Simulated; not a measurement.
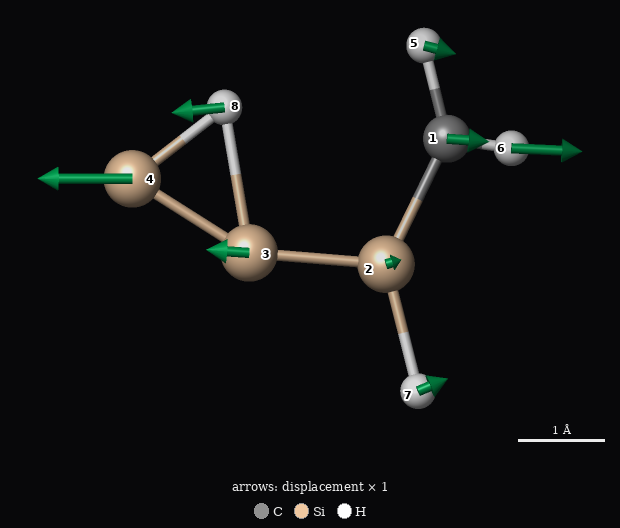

A relaxation of CH4Si3. The starting structure is drawn; green arrows show the displacements, at their true length. The two geometries are superimposed by the best rigid fit.

A ball-and-stick model, seen face on.



All numbers below come from RKS PBE-D4/def2-SVP. Set-up: force threshold 0.03 eV/Å; at most 250 steps.

### What did the optimiser do to the structure, and how much energy did it gain?

The atom that moves furthest after the best rigid fit is Si4 (1.12 Å). Largest moves by element: Si 1.12 Å, H 0.84 Å, C 0.50 Å. Near-neighbour distances that change, for instance: Si2–Si3 1.614 → 2.303 Å, Si3–Si4 1.624 → 2.148 Å, Si4–H8 1.372 → 1.757 Å, C1–H6 0.766 → 1.102 Å. Among the angles between lasting bonds that change: Si3–Si4–H8 70.2° → 49.0°, C1–Si2–H7 140.0° → 121.7°, Si2–C1–H5 140.3° → 122.6°. Over 10 accepted moves (11 points after the start) the energy falls by 1715.7 kJ/mol. Largest force component: 29 eV/Å at the start, 0.013 eV/Å at the end. The line search rejected the trial step at point 10 of the run, counted from 0.

Timing: a run of the calculation behind this (8 atoms in its input) took 29 s on 2 threads of Intel Xeon Platinum 8259CL. Command: `dft run in.yaml --threads 2 --pin off --events-out ev --progress --plain --max-ram 4352MiB`. The host was shared, so the time is rough. The program was a development build.
